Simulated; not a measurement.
WH5Cl2OF: molecular dynamics (part 1 of 3)

- system: WH5Cl2OF
- method: RKS r2SCAN-D4/def2-SVP

It belongs to a series of runs on one base structure; here: dynamics from the highest image of the converged band. Figures and captions count atoms from 1; the log counts them from 0 in places.

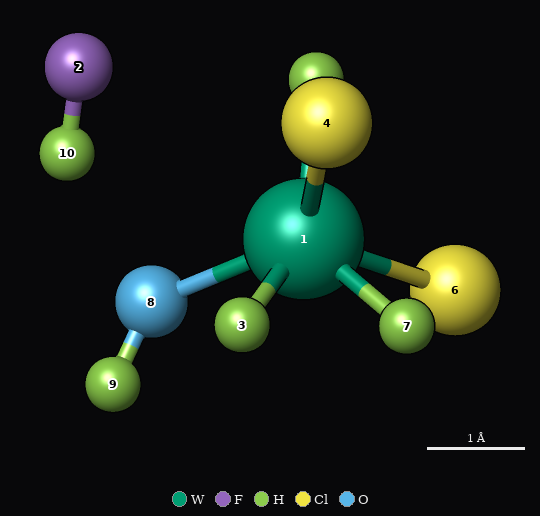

Figure 1. The structure as given in the input (ball-and-stick view, seen at a tilt; atoms are numbered from 1 in the order of the input). Sticks mark near contacts. Bond lengths as drawn: Cl–W 2.28 to 2.40 Å, F–H 0.94 Å, H–O 0.97 Å, H–W 1.67 to 1.68 Å and O–W 1.90 Å.

Input file
```yaml
crystal:
  periodic: [false, false, false]
  atoms:
    - { symbol: W, position_ang: [0.036657, -0.465905, -0.152368] }
    - { symbol: F, position_ang: [0.148053, -0.207865, 2.86341] }
    - { symbol: H, position_ang: [1.553983, 0.101268, -0.590767] }
    - { symbol: Cl, position_ang: [0.008077, 1.928216, -0.316111] }
    - { symbol: H, position_ang: [-1.161635, 0.26554, 0.753623] }
    - { symbol: Cl, position_ang: [-1.327, -1.998057, -1.139516] }
    - { symbol: H, position_ang: [0.283601, -0.150578, -1.768592] }
    - { symbol: O, position_ang: [1.123445, -1.580554, 0.939954] }
    - { symbol: H, position_ang: [2.007632, -1.889504, 0.686559] }
    - { symbol: H, position_ang: [0.683384, -0.897361, 2.521008] }
basis:
  gaussian: { orbitals: def2-SVP }
hamiltonian:
  xc: r2scan
  dispersion: d4
md:
  timestep: 0.5
  n_steps: 200
  ensemble: nve
  temperature: 300.0
  initial_velocities: maxwell_boltzmann
  seed: 3288
```

Hardware: 4 threads of Arm Neoverse V1, 24 GiB of memory available, shared host.

Command:
```bash
dft run input.yaml --threads 4 --pin off --max-ram 5120MiB --backend cpu --events-out ev --progress --plain --runs-dir out
```

What the program printed
```
Engine: dft, aarch64-unknown-linux-gnu
Functional definition: r2SCAN
  parameter k0 = 0.174
  parameter k1 = 0.065
  parameter a1 = 4.9479
  exchange = r2scan_x(k0 = k0, k1 = k1, a1 = a1)
  correlation = r2scan_c
1278 factors; their error is unknown
mean field evaluation 1: about -31698.7694 eV, gradient 5.5e1 eV
mean field evaluation 2: about -31643.1175 eV, gradient 1.7e2 eV
mean field evaluation 4: about -31703.2295 eV, gradient 1.9e1 eV
mean field evaluation 8: about -31704.1103 eV, gradient 2.7e-1 eV
mean field evaluation 16: about -31704.0451 eV, gradient 2.2e-3 eV
mean field -31704.04511855 eV, -1165.1021683332 hartree, gradient 4.3e-5 eV, S^2 0.000000; 0 other end points of the search recorded, 0 dependent functions left out
the calculation of the forces begins
reference -31704.04514142 eV, -1165.1021691736 hartree; 35, 35 occupied and 86, 86 virtual orbitals, 1278 factors
md step     0: t =     0.00 fs  T =   300.0 K  F+E_penalty+E_count = -31704.11107641 eV  E_kin = 0.310224 eV  conserved = -31703.80085242 eV  (32 SCF iters)
these checks for a lower state are left out or cut short: starts, cluster_reference, orbital_swaps, neighbouring_geometries, increment
1278 factors; their error is unknown
mean field -31704.03063796 eV, -1165.1016361814 hartree, gradient 2.1e-5 eV, S^2 0.000000; 0 other end points of the search recorded, 0 dependent functions left out
the calculation of the forces begins
reference -31704.03066085 eV, -1165.1016370225 hartree; 35, 35 occupied and 86, 86 virtual orbitals, 1278 factors
md step     1: t =     0.50 fs  T =   286.4 K  F+E_penalty+E_count = -31704.09662280 eV  E_kin = 0.296186 eV  conserved = -31703.80043697 eV  (35 SCF iters, 7 dispersion substeps)
[... from here on the SCF iterations and repeated set-up lines of each step are left out, up to the last step ...]
md step     2: t =     1.00 fs  T =   252.0 K  F+E_penalty+E_count = -31704.05995078 eV  E_kin = 0.260637 eV  conserved = -31703.79931384 eV  (35 SCF iters, 7 dispersion substeps)
md step     3: t =     1.50 fs  T =   213.3 K  F+E_penalty+E_count = -31704.01861178 eV  E_kin = 0.220587 eV  conserved = -31703.79802492 eV  (35 SCF iters, 7 dispersion substeps)
md step     4: t =     2.00 fs  T =   188.7 K  F+E_penalty+E_count = -31703.99247681 eV  E_kin = 0.195168 eV  conserved = -31703.79730887 eV  (35 SCF iters, 7 dispersion substeps)
md step     5: t =     2.50 fs  T =   188.6 K  F+E_penalty+E_count = -31703.99256093 eV  E_kin = 0.194990 eV  conserved = -31703.79757102 eV  (35 SCF iters, 7 dispersion substeps)
md step     6: t =     3.00 fs  T =   209.3 K  F+E_penalty+E_count = -31704.01499586 eV  E_kin = 0.216466 eV  conserved = -31703.79853035 eV  (35 SCF iters, 7 dispersion substeps)
md step     7: t =     3.50 fs  T =   237.4 K  F+E_penalty+E_count = -31704.04501649 eV  E_kin = 0.245476 eV  conserved = -31703.79954038 eV  (35 SCF iters, 7 dispersion substeps)
md step     8: t =     4.00 fs  T =   257.6 K  F+E_penalty+E_count = -31704.06655251 eV  E_kin = 0.266403 eV  conserved = -31703.80014910 eV  (35 SCF iters, 7 dispersion substeps)
md step     9: t =     4.50 fs  T =   260.3 K  F+E_penalty+E_count = -31704.06946502 eV  E_kin = 0.269211 eV  conserved = -31703.80025406 eV  (35 SCF iters, 7 dispersion substeps)
md step    10: t =     5.00 fs  T =   243.5 K  F+E_penalty+E_count = -31704.05172860 eV  E_kin = 0.251825 eV  conserved = -31703.79990386 eV  (35 SCF iters, 7 dispersion substeps)
md step    11: t =     5.50 fs  T =   212.5 K  F+E_penalty+E_count = -31704.01894017 eV  E_kin = 0.219777 eV  conserved = -31703.79916350 eV  (35 SCF iters, 7 dispersion substeps)
md step    12: t =     6.00 fs  T =   178.7 K  F+E_penalty+E_count = -31703.98301811 eV  E_kin = 0.184804 eV  conserved = -31703.79821387 eV  (35 SCF iters, 7 dispersion substeps)
md step    13: t =     6.50 fs  T =   156.1 K  F+E_penalty+E_count = -31703.95887631 eV  E_kin = 0.161390 eV  conserved = -31703.79748634 eV  (35 SCF iters, 7 dispersion substeps)
md step    14: t =     7.00 fs  T =   154.9 K  F+E_penalty+E_count = -31703.95761256 eV  E_kin = 0.160130 eV  conserved = -31703.79748292 eV  (35 SCF iters, 7 dispersion substeps)
md step    15: t =     7.50 fs  T =   174.8 K  F+E_penalty+E_count = -31703.97912764 eV  E_kin = 0.180808 eV  conserved = -31703.79832013 eV  (35 SCF iters, 7 dispersion substeps)
md step    16: t =     8.00 fs  T =   204.1 K  F+E_penalty+E_count = -31704.01058219 eV  E_kin = 0.211033 eV  conserved = -31703.79954913 eV  (35 SCF iters, 7 dispersion substeps)
md step    17: t =     8.50 fs  T =   225.0 K  F+E_penalty+E_count = -31704.03314699 eV  E_kin = 0.232654 eV  conserved = -31703.80049316 eV  (35 SCF iters, 7 dispersion substeps)
md step    18: t =     9.00 fs  T =   224.0 K  F+E_penalty+E_count = -31704.03231272 eV  E_kin = 0.231642 eV  conserved = -31703.80067083 eV  (33 SCF iters, 7 dispersion substeps)
md step    19: t =     9.50 fs  T =   198.7 K  F+E_penalty+E_count = -31704.00546501 eV  E_kin = 0.205493 eV  conserved = -31703.79997154 eV  (35 SCF iters, 7 dispersion substeps)
md step    20: t =    10.00 fs  T =   159.4 K  F+E_penalty+E_count = -31703.96357544 eV  E_kin = 0.164859 eV  conserved = -31703.79871638 eV  (35 SCF iters, 7 dispersion substeps)
md step    21: t =    10.50 fs  T =   124.2 K  F+E_penalty+E_count = -31703.92600487 eV  E_kin = 0.128400 eV  conserved = -31703.79760492 eV  (35 SCF iters, 7 dispersion substeps)
md step    22: t =    11.00 fs  T =   108.7 K  F+E_penalty+E_count = -31703.90975681 eV  E_kin = 0.112450 eV  conserved = -31703.79730718 eV  (37 SCF iters, 7 dispersion substeps)
md step    23: t =    11.50 fs  T =   117.6 K  F+E_penalty+E_count = -31703.91949782 eV  E_kin = 0.121592 eV  conserved = -31703.79790626 eV  (36 SCF iters, 7 dispersion substeps)
md step    24: t =    12.00 fs  T =   142.5 K  F+E_penalty+E_count = -31703.94620150 eV  E_kin = 0.147326 eV  conserved = -31703.79887560 eV  (37 SCF iters, 7 dispersion substeps)
md step    25: t =    12.50 fs  T =   169.3 K  F+E_penalty+E_count = -31703.97473540 eV  E_kin = 0.175100 eV  conserved = -31703.79963546 eV  (36 SCF iters, 7 dispersion substeps)
md step    26: t =    13.00 fs  T =   186.4 K  F+E_penalty+E_count = -31703.99267050 eV  E_kin = 0.192705 eV  conserved = -31703.79996501 eV  (35 SCF iters, 7 dispersion substeps)
md step    27: t =    13.50 fs  T =   187.9 K  F+E_penalty+E_count = -31703.99419113 eV  E_kin = 0.194266 eV  conserved = -31703.79992498 eV  (35 SCF iters, 7 dispersion substeps)
md step    28: t =    14.00 fs  T =   174.2 K  F+E_penalty+E_count = -31703.97971792 eV  E_kin = 0.180121 eV  conserved = -31703.79959729 eV  (35 SCF iters, 7 dispersion substeps)
md step    29: t =    14.50 fs  T =   150.6 K  F+E_penalty+E_count = -31703.95475420 eV  E_kin = 0.155758 eV  conserved = -31703.79899615 eV  (35 SCF iters, 7 dispersion substeps)
md step    30: t =    15.00 fs  T =   126.7 K  F+E_penalty+E_count = -31703.92928390 eV  E_kin = 0.131069 eV  conserved = -31703.79821466 eV  (35 SCF iters, 7 dispersion substeps)
md step    31: t =    15.50 fs  T =   114.3 K  F+E_penalty+E_count = -31703.91576658 eV  E_kin = 0.118163 eV  conserved = -31703.79760367 eV  (35 SCF iters, 7 dispersion substeps)
md step    32: t =    16.00 fs  T =   121.7 K  F+E_penalty+E_count = -31703.92353575 eV  E_kin = 0.125892 eV  conserved = -31703.79764383 eV  (36 SCF iters, 7 dispersion substeps)
md step    33: t =    16.50 fs  T =   148.2 K  F+E_penalty+E_count = -31703.95177451 eV  E_kin = 0.153284 eV  conserved = -31703.79849016 eV  (35 SCF iters, 7 dispersion substeps)
md step    34: t =    17.00 fs  T =   181.6 K  F+E_penalty+E_count = -31703.98751242 eV  E_kin = 0.187801 eV  conserved = -31703.79971150 eV  (35 SCF iters, 7 dispersion substeps)
md step    35: t =    17.50 fs  T =   204.6 K  F+E_penalty+E_count = -31704.01218541 eV  E_kin = 0.211605 eV  conserved = -31703.80058067 eV  (35 SCF iters, 7 dispersion substeps)
md step    36: t =    18.00 fs  T =   205.1 K  F+E_penalty+E_count = -31704.01261744 eV  E_kin = 0.212044 eV  conserved = -31703.80057375 eV  (35 SCF iters, 7 dispersion substeps)
md step    37: t =    18.50 fs  T =   183.1 K  F+E_penalty+E_count = -31703.98903722 eV  E_kin = 0.189371 eV  conserved = -31703.79966656 eV  (34 SCF iters, 7 dispersion substeps)
md step    38: t =    19.00 fs  T =   151.8 K  F+E_penalty+E_count = -31703.95536123 eV  E_kin = 0.156975 eV  conserved = -31703.79838604 eV  (35 SCF iters, 7 dispersion substeps)
md step    39: t =    19.50 fs  T =   129.1 K  F+E_penalty+E_count = -31703.93105818 eV  E_kin = 0.133520 eV  conserved = -31703.79753812 eV  (35 SCF iters, 7 dispersion substeps)
md step    40: t =    20.00 fs  T =   127.1 K  F+E_penalty+E_count = -31703.92905917 eV  E_kin = 0.131454 eV  conserved = -31703.79760566 eV  (36 SCF iters, 7 dispersion substeps)
md step    41: t =    20.50 fs  T =   145.2 K  F+E_penalty+E_count = -31703.94853964 eV  E_kin = 0.150177 eV  conserved = -31703.79836256 eV  (35 SCF iters, 7 dispersion substeps)
md step    42: t =    21.00 fs  T =   172.9 K  F+E_penalty+E_count = -31703.97797670 eV  E_kin = 0.178780 eV  conserved = -31703.79919690 eV  (35 SCF iters, 7 dispersion substeps)
md step    43: t =    21.50 fs  T =   197.6 K  F+E_penalty+E_count = -31704.00407895 eV  E_kin = 0.204379 eV  conserved = -31703.79970040 eV  (35 SCF iters, 7 dispersion substeps)
md step    44: t =    22.00 fs  T =   211.2 K  F+E_penalty+E_count = -31704.01825530 eV  E_kin = 0.218412 eV  conserved = -31703.79984291 eV  (36 SCF iters, 7 dispersion substeps)
md step    45: t =    22.50 fs  T =   210.7 K  F+E_penalty+E_count = -31704.01767730 eV  E_kin = 0.217928 eV  conserved = -31703.79974942 eV  (36 SCF iters, 7 dispersion substeps)
md step    46: t =    23.00 fs  T =   197.6 K  F+E_penalty+E_count = -31704.00378249 eV  E_kin = 0.204318 eV  conserved = -31703.79946405 eV  (35 SCF iters, 7 dispersion substeps)
md step    47: t =    23.50 fs  T =   176.6 K  F+E_penalty+E_count = -31703.98157272 eV  E_kin = 0.182637 eV  conserved = -31703.79893535 eV  (35 SCF iters, 7 dispersion substeps)
md step    48: t =    24.00 fs  T =   156.4 K  F+E_penalty+E_count = -31703.95994788 eV  E_kin = 0.161726 eV  conserved = -31703.79822208 eV  (35 SCF iters, 7 dispersion substeps)
md step    49: t =    24.50 fs  T =   147.5 K  F+E_penalty+E_count = -31703.95023795 eV  E_kin = 0.152552 eV  conserved = -31703.79768644 eV  (35 SCF iters, 7 dispersion substeps)
md step    50: t =    25.00 fs  T =   157.3 K  F+E_penalty+E_count = -31703.96050991 eV  E_kin = 0.162681 eV  conserved = -31703.79782841 eV  (35 SCF iters, 7 dispersion substeps)
md step    51: t =    25.50 fs  T =   183.4 K  F+E_penalty+E_count = -31703.98836853 eV  E_kin = 0.189599 eV  conserved = -31703.79876919 eV  (35 SCF iters, 7 dispersion substeps)
md step    52: t =    26.00 fs  T =   212.3 K  F+E_penalty+E_count = -31704.01952679 eV  E_kin = 0.219540 eV  conserved = -31703.79998683 eV  (35 SCF iters, 7 dispersion substeps)
md step    53: t =    26.50 fs  T =   227.2 K  F+E_penalty+E_count = -31704.03568255 eV  E_kin = 0.234993 eV  conserved = -31703.80068912 eV  (35 SCF iters, 7 dispersion substeps)
md step    54: t =    27.00 fs  T =   218.5 K  F+E_penalty+E_count = -31704.02637663 eV  E_kin = 0.225975 eV  conserved = -31703.80040164 eV  (35 SCF iters, 7 dispersion substeps)
md step    55: t =    27.50 fs  T =   190.4 K  F+E_penalty+E_count = -31703.99613396 eV  E_kin = 0.196848 eV  conserved = -31703.79928608 eV  (35 SCF iters, 7 dispersion substeps)
md step    56: t =    28.00 fs  T =   158.5 K  F+E_penalty+E_count = -31703.96193327 eV  E_kin = 0.163867 eV  conserved = -31703.79806650 eV  (36 SCF iters, 7 dispersion substeps)
md step    57: t =    28.50 fs  T =   140.0 K  F+E_penalty+E_count = -31703.94226374 eV  E_kin = 0.144730 eV  conserved = -31703.79753413 eV  (33 SCF iters, 7 dispersion substeps)
md step    58: t =    29.00 fs  T =   142.6 K  F+E_penalty+E_count = -31703.94534792 eV  E_kin = 0.147439 eV  conserved = -31703.79790872 eV  (35 SCF iters, 7 dispersion substeps)
md step    59: t =    29.50 fs  T =   161.4 K  F+E_penalty+E_count = -31703.96568850 eV  E_kin = 0.166947 eV  conserved = -31703.79874132 eV  (35 SCF iters, 7 dispersion substeps)
md step    60: t =    30.00 fs  T =   184.6 K  F+E_penalty+E_count = -31703.99038115 eV  E_kin = 0.190925 eV  conserved = -31703.79945656 eV  (35 SCF iters, 7 dispersion substeps)
md step    61: t =    30.50 fs  T =   201.1 K  F+E_penalty+E_count = -31704.00772163 eV  E_kin = 0.207905 eV  conserved = -31703.79981641 eV  (35 SCF iters, 7 dispersion substeps)
md step    62: t =    31.00 fs  T =   204.5 K  F+E_penalty+E_count = -31704.01131707 eV  E_kin = 0.211436 eV  conserved = -31703.79988135 eV  (35 SCF iters, 7 dispersion substeps)
md step    63: t =    31.50 fs  T =   193.4 K  F+E_penalty+E_count = -31703.99976268 eV  E_kin = 0.200027 eV  conserved = -31703.79973558 eV  (35 SCF iters, 7 dispersion substeps)
md step    64: t =    32.00 fs  T =   170.5 K  F+E_penalty+E_count = -31703.97561237 eV  E_kin = 0.176273 eV  conserved = -31703.79933908 eV  (35 SCF iters, 7 dispersion substeps)
md step    65: t =    32.50 fs  T =   142.3 K  F+E_penalty+E_count = -31703.94575974 eV  E_kin = 0.147116 eV  conserved = -31703.79864325 eV  (35 SCF iters, 7 dispersion substeps)
md step    66: t =    33.00 fs  T =   119.6 K  F+E_penalty+E_count = -31703.92157680 eV  E_kin = 0.123713 eV  conserved = -31703.79786340 eV  (35 SCF iters, 7 dispersion substeps)
md step    67: t =    33.50 fs  T =   113.7 K  F+E_penalty+E_count = -31703.91513167 eV  E_kin = 0.117588 eV  conserved = -31703.79754393 eV  (35 SCF iters, 7 dispersion substeps)
md step    68: t =    34.00 fs  T =   128.6 K  F+E_penalty+E_count = -31703.93105467 eV  E_kin = 0.132937 eV  conserved = -31703.79811756 eV  (35 SCF iters, 7 dispersion substeps)
md step    69: t =    34.50 fs  T =   155.8 K  F+E_penalty+E_count = -31703.96050352 eV  E_kin = 0.161142 eV  conserved = -31703.79936189 eV  (35 SCF iters, 7 dispersion substeps)
md step    70: t =    35.00 fs  T =   178.1 K  F+E_penalty+E_count = -31703.98470059 eV  E_kin = 0.184218 eV  conserved = -31703.80048288 eV  (35 SCF iters, 7 dispersion substeps)
md step    71: t =    35.50 fs  T =   179.9 K  F+E_penalty+E_count = -31703.98677699 eV  E_kin = 0.186033 eV  conserved = -31703.80074404 eV  (35 SCF iters, 7 dispersion substeps)
md step    72: t =    36.00 fs  T =   157.6 K  F+E_penalty+E_count = -31703.96289423 eV  E_kin = 0.162929 eV  conserved = -31703.79996560 eV  (35 SCF iters, 7 dispersion substeps)
md step    73: t =    36.50 fs  T =   122.2 K  F+E_penalty+E_count = -31703.92497360 eV  E_kin = 0.126342 eV  conserved = -31703.79863117 eV  (35 SCF iters, 7 dispersion substeps)
md step    74: t =    37.00 fs  T =    92.5 K  F+E_penalty+E_count = -31703.89328184 eV  E_kin = 0.095675 eV  conserved = -31703.79760723 eV  (35 SCF iters, 7 dispersion substeps)
md step    75: t =    37.50 fs  T =    83.1 K  F+E_penalty+E_count = -31703.88340582 eV  E_kin = 0.085897 eV  conserved = -31703.79750897 eV  (35 SCF iters, 7 dispersion substeps)
md step    76: t =    38.00 fs  T =    95.6 K  F+E_penalty+E_count = -31703.89704121 eV  E_kin = 0.098822 eV  conserved = -31703.79821959 eV  (33 SCF iters, 7 dispersion substeps)
md step    77: t =    38.50 fs  T =   120.2 K  F+E_penalty+E_count = -31703.92341099 eV  E_kin = 0.124278 eV  conserved = -31703.79913277 eV  (35 SCF iters, 7 dispersion substeps)
md step    78: t =    39.00 fs  T =   143.4 K  F+E_penalty+E_count = -31703.94805351 eV  E_kin = 0.148285 eV  conserved = -31703.79976893 eV  (35 SCF iters, 7 dispersion substeps)
md step    79: t =    39.50 fs  T =   155.0 K  F+E_penalty+E_count = -31703.96032413 eV  E_kin = 0.160304 eV  conserved = -31703.80002054 eV  (35 SCF iters, 7 dispersion substeps)
md step    80: t =    40.00 fs  T =   150.6 K  F+E_penalty+E_count = -31703.95569453 eV  E_kin = 0.155743 eV  conserved = -31703.79995138 eV  (35 SCF iters, 7 dispersion substeps)
md step    81: t =    40.50 fs  T =   131.2 K  F+E_penalty+E_count = -31703.93526240 eV  E_kin = 0.135698 eV  conserved = -31703.79956445 eV  (35 SCF iters, 7 dispersion substeps)
md step    82: t =    41.00 fs  T =   103.3 K  F+E_penalty+E_count = -31703.90565681 eV  E_kin = 0.106831 eV  conserved = -31703.79882555 eV  (35 SCF iters, 7 dispersion substeps)
md step    83: t =    41.50 fs  T =    78.4 K  F+E_penalty+E_count = -31703.87900512 eV  E_kin = 0.081089 eV  conserved = -31703.79791580 eV  (35 SCF iters, 7 dispersion substeps)
md step    84: t =    42.00 fs  T =    69.8 K  F+E_penalty+E_count = -31703.86954925 eV  E_kin = 0.072178 eV  conserved = -31703.79737140 eV  (35 SCF iters, 7 dispersion substeps)
md step    85: t =    42.50 fs  T =    84.8 K  F+E_penalty+E_count = -31703.88543548 eV  E_kin = 0.087709 eV  conserved = -31703.79772665 eV  (36 SCF iters, 7 dispersion substeps)
md step    86: t =    43.00 fs  T =   118.1 K  F+E_penalty+E_count = -31703.92107521 eV  E_kin = 0.122158 eV  conserved = -31703.79891710 eV  (35 SCF iters, 7 dispersion substeps)
md step    87: t =    43.50 fs  T =   152.9 K  F+E_penalty+E_count = -31703.95835039 eV  E_kin = 0.158125 eV  conserved = -31703.80022574 eV  (35 SCF iters, 7 dispersion substeps)
md step    88: t =    44.00 fs  T =   170.7 K  F+E_penalty+E_count = -31703.97733943 eV  E_kin = 0.176485 eV  conserved = -31703.80085482 eV  (35 SCF iters, 7 dispersion substeps)
md step    89: t =    44.50 fs  T =   162.5 K  F+E_penalty+E_count = -31703.96845747 eV  E_kin = 0.168017 eV  conserved = -31703.80044056 eV  (35 SCF iters, 7 dispersion substeps)
md step    90: t =    45.00 fs  T =   134.3 K  F+E_penalty+E_count = -31703.93812227 eV  E_kin = 0.138908 eV  conserved = -31703.79921465 eV  (35 SCF iters, 7 dispersion substeps)
md step    91: t =    45.50 fs  T =   103.7 K  F+E_penalty+E_count = -31703.90510011 eV  E_kin = 0.107184 eV  conserved = -31703.79791610 eV  (35 SCF iters, 7 dispersion substeps)
md step    92: t =    46.00 fs  T =    88.8 K  F+E_penalty+E_count = -31703.88916855 eV  E_kin = 0.091808 eV  conserved = -31703.79736022 eV  (35 SCF iters, 7 dispersion substeps)
md step    93: t =    46.50 fs  T =    97.8 K  F+E_penalty+E_count = -31703.89890005 eV  E_kin = 0.101096 eV  conserved = -31703.79780454 eV  (35 SCF iters, 7 dispersion substeps)
md step    94: t =    47.00 fs  T =   124.6 K  F+E_penalty+E_count = -31703.92768779 eV  E_kin = 0.128896 eV  conserved = -31703.79879138 eV  (35 SCF iters, 7 dispersion substeps)
md step    95: t =    47.50 fs  T =   155.3 K  F+E_penalty+E_count = -31703.96023120 eV  E_kin = 0.160553 eV  conserved = -31703.79967812 eV  (33 SCF iters, 7 dispersion substeps)
md step    96: t =    48.00 fs  T =   176.0 K  F+E_penalty+E_count = -31703.98218576 eV  E_kin = 0.182043 eV  conserved = -31703.80014268 eV  (35 SCF iters, 7 dispersion substeps)
md step    97: t =    48.50 fs  T =   179.3 K  F+E_penalty+E_count = -31703.98559959 eV  E_kin = 0.185424 eV  conserved = -31703.80017600 eV  (35 SCF iters, 7 dispersion substeps)
md step    98: t =    49.00 fs  T =   164.3 K  F+E_penalty+E_count = -31703.96968994 eV  E_kin = 0.169866 eV  conserved = -31703.79982393 eV  (35 SCF iters, 7 dispersion substeps)
md step    99: t =    49.50 fs  T =   136.6 K  F+E_penalty+E_count = -31703.94030761 eV  E_kin = 0.141211 eV  conserved = -31703.79909622 eV  (35 SCF iters, 7 dispersion substeps)
md step   100: t =    50.00 fs  T =   107.6 K  F+E_penalty+E_count = -31703.90937291 eV  E_kin = 0.111233 eV  conserved = -31703.79814036 eV  (35 SCF iters, 7 dispersion substeps)
md step   101: t =    50.50 fs  T =    91.4 K  F+E_penalty+E_count = -31703.89197261 eV  E_kin = 0.094550 eV  conserved = -31703.79742256 eV  (35 SCF iters, 7 dispersion substeps)
```

Timing: the r2SCAN-D4/def2-SVP dynamics run behind this (10 atoms in its input) took 15 min of wall time on 4 threads of Arm Neoverse V1. The machine was shared, so the time is rough. The program was a development build.
